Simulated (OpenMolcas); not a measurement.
**InHCl2 (InCl2H): methods side by side**

InHCl2: 4 atoms, total charge 0, spin state singlet. SMILES: `[H][In]([Cl])[Cl]`. Geometry: a GFN2-xTB relaxation, a rough one for these elements and not checked as a minimum.

Quantity: the dipole moment, in D. The values are calculated.

```tsv
level	kind	program	value (D)	CPU time
HF/def2-SVPD (core potential)	Hartree–Fock	OpenMolcas	2.52	9.5 s
PBE/def2-SVPD (core potential)	GGA	OpenMolcas	2.27	21 s
revPBE/def2-SVPD (core potential)	GGA	OpenMolcas	2.27	22 s
TPSS/def2-SVPD (core potential)	meta-GGA	OpenMolcas	2.27	28 s
B3LYP/def2-SVPD (core potential)	global hybrid	OpenMolcas	2.35	21 s
BHLYP/def2-SVPD (core potential)	global hybrid	OpenMolcas	2.46	20 s
M06-2X/def2-SVPD (core potential)	hybrid meta-GGA	OpenMolcas	2.42	25 s
PBE0/def2-SVPD (core potential)	global hybrid	OpenMolcas	2.39	23 s
```

The values span 2.27 to 2.52 D. Times are those of the runs behind each value, whatever else they computed, on shared processors: orders of magnitude only.

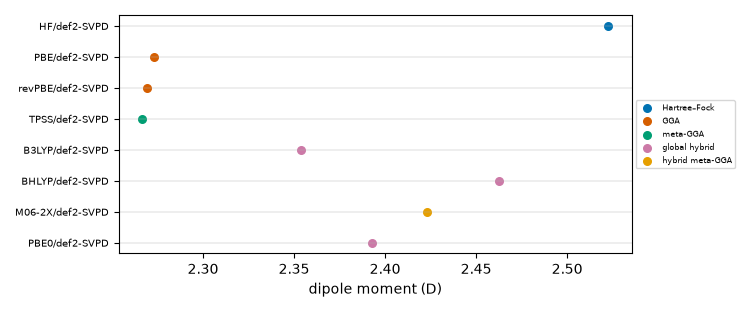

The values of the table, level by level.

Hardware for the timed runs behind this: one thread of Arm Neoverse V2. The hosts were shared with other jobs.
